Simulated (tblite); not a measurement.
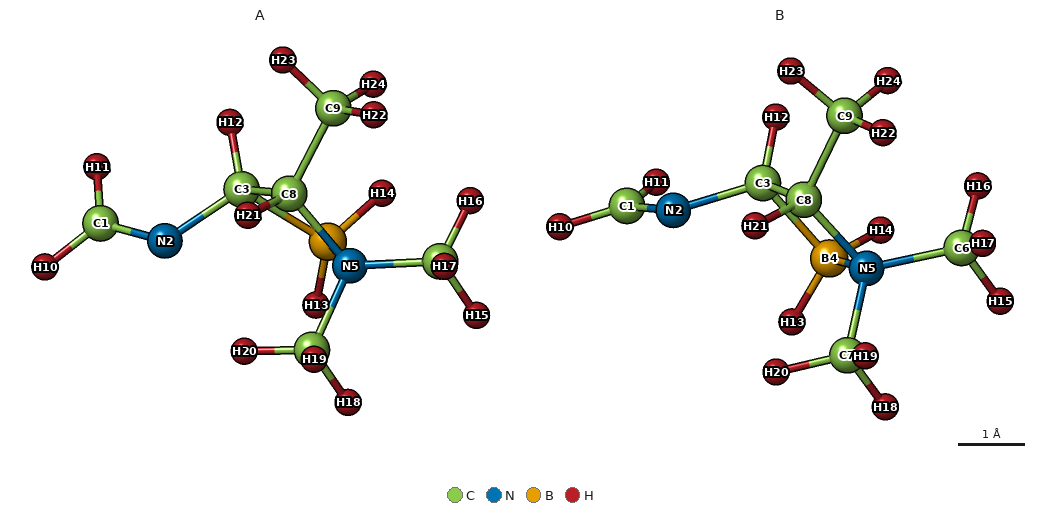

Two geometries of C6H15BN2, drawn at one scale. One is the start of a relaxation, the other its converged end. A ball-and-stick model, seen at a tilt.

Theory: GFN2-xTB geometry optimisation, gas phase in tblite. 

### Which geometry has the lower energy?

Structure A is the relaxed one. The largest move after the best rigid fit is that of H11, 0.90 Å. Largest moves by element: H 0.90 Å, N 0.50 Å, C 0.47 Å, B 0.41 Å. Among the contacts that change: B4–N5 1.562 → 1.641 Å, C3–B4 1.618 → 1.661 Å, C1–N2 1.294 → 1.255 Å, N5–C6 1.488 → 1.455 Å. Among the angles between lasting bonds that change: B4–N5–C6 112.1° → 119.0°, C3–B4–H13 112.4° → 118.6°, C3–B4–N5 90.3° → 85.1°. Groups turn about N2–C3 by about 30°, N5–C8 by about 25°, B4–N5 by about 20°. Over 137 geometry steps the energy falls by 0.569 eV. The run took 1.2 s on 1 thread of Arm Neoverse V1 (shared host).
